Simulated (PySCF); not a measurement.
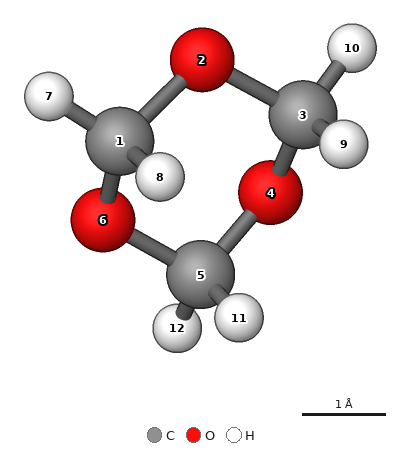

This is the input geometry for a relaxation of C$_{3}$H$_{6}$O$_{3}$. A ball-and-stick model, seen at a tilt.

The start comes from MMFF94s. Its atoms were then displaced at random by about 0.03 Å.

These are results of PBE0-D3(BJ)/def2-SVP geometry optimisation, gas phase (PySCF), not measurements.

```xyz
12

C     1.3389   -0.0571    0.3958
O     0.3847    0.9025    1.0354
C    -0.8580    1.0204    0.2712
O    -1.3207   -0.2251    0.1108
C    -0.5267   -1.1320   -0.5557
O     0.6732   -1.2399    0.2015
H     2.1967   -0.1096    1.0075
H     1.6501    0.4483   -0.5954
H    -0.6156    1.5233   -0.6139
H    -1.4925    1.6628    0.8854
H    -0.3389   -0.7839   -1.5216
H    -0.9757   -2.0925   -0.5700
```

Question: Predict the outcome.

Answer: Over 6 geometry steps the energy falls by 0.811 eV. The atom that moves furthest after the best rigid fit is C1 (0.095 Å). Largest moves by element: C 0.095 Å, H 0.088 Å, O 0.068 Å. Some distances before and after: C1–O2 1.497 → 1.394 Å, C5–H11 1.044 → 1.116 Å, O2–C3 1.464 → 1.394 Å, C3–H9 1.047 → 1.116 Å. Among the angles between lasting bonds that change: C3–O4–C5 118.1° → 110.1°, O6–C1–H7 115.7° → 108.1°, O4–C3–H10 114.5° → 108.0°.

The structure at the end:

```xyz
12

C     1.2737    0.0103    0.3832
O     0.4081    0.8893    1.0321
C    -0.7805    1.0046    0.3134
O    -1.3865   -0.2364    0.1232
C    -0.5048   -1.1073   -0.5140
O     0.6875   -1.2403    0.1961
H     2.1613   -0.1207    1.0148
H     1.5684    0.4371   -0.6044
H    -0.5752    1.4763   -0.6765
H    -1.4685    1.6335    0.8922
H    -0.2874   -0.7343   -1.5426
H    -0.9807   -2.0946   -0.5665
```

The end point in the same view:

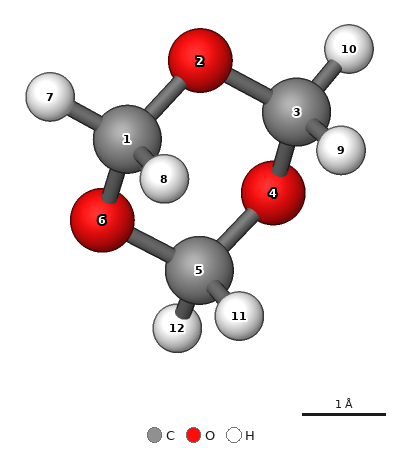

Cost: the PBE0-D3(BJ)/def2-SVP geometry optimisation behind this (12 atoms in its input) took 29 s (wall time) on one thread of Arm Neoverse V1, with a peak memory of 0.47 GiB. The host was shared, so the time is rough.
